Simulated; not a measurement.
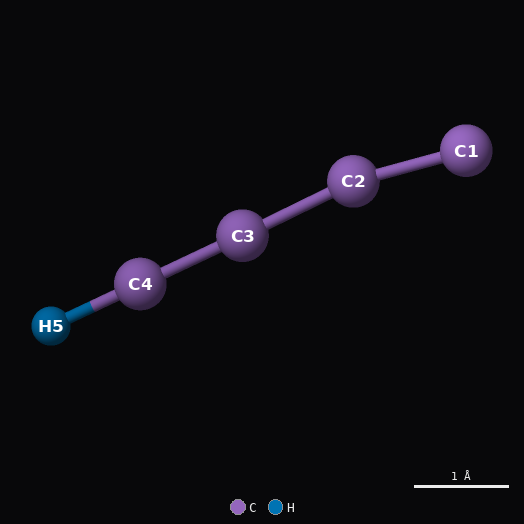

Atoms carry their numbers in the input. Charge 0, doublet. Computed geometry: PBE0-D4/def2-TZVP optimisation. No frequency run is at hand to confirm it as a minimum.

What are the angles C1–C2–C3, C2–C3–C4, C3–C4–H5?

```tsv
angle	degrees
C1–C2–C3	168.6
C2–C3–C4	179.2
C3–C4–H5	180.0
```

The PBE0-D4/def2-TZVP run behind this (5 atoms in its input) took 30 s of wall time on 2 threads of Arm Neoverse V2. The host was shared, and the program was a development build.
